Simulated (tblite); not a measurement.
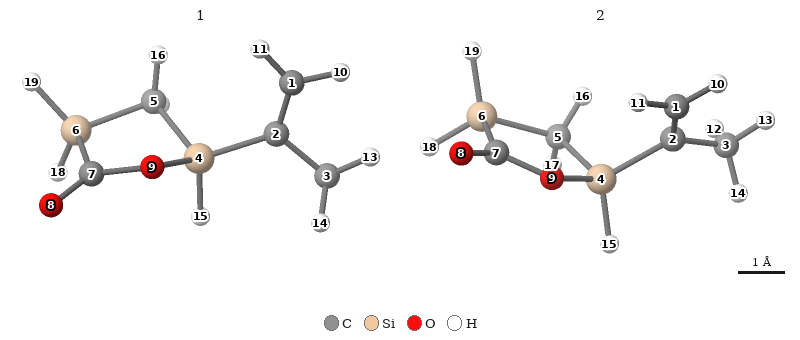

Two geometries of C5H10O2Si2, drawn at one scale. One is the start of a relaxation, the other its converged end. The picture is a ball-and-stick view, seen face on.

Method: GFN2-xTB geometry optimisation, gas phase (tblite). 

> Which of the two is the end point?

Structure 2 is the relaxed one. The largest move after the best rigid fit is that of H11, 1.63 Å. Largest moves by element: H 1.63 Å, O 1.23 Å, C 0.93 Å, Si 0.46 Å. Among the contacts that change: Si6–C7 1.838 → 1.926 Å, Si4–O9 1.725 → 1.648 Å, C7–O8 1.277 → 1.201 Å, C2–Si4 1.818 → 1.882 Å. Among the angles between lasting bonds that change: Si4–O9–C7 111.5° → 122.4°, H16–C5–H17 113.7° → 106.0°, C5–Si6–H18 106.7° → 114.2°. Among other motions, torsion angles change about C2–Si4 by about 50°, Si4–O9 by about 45°, Si4–C5 by about 40°. Over 221 geometry steps the energy falls by 22.2 kcal/mol.

Time and hardware: the GFN2-xTB geometry optimisation behind this (19 atoms in its input) needed 7.2 s on one thread of Intel Xeon at 2.5 GHz, with a peak memory of 0.18 GiB. The host was shared with other jobs.
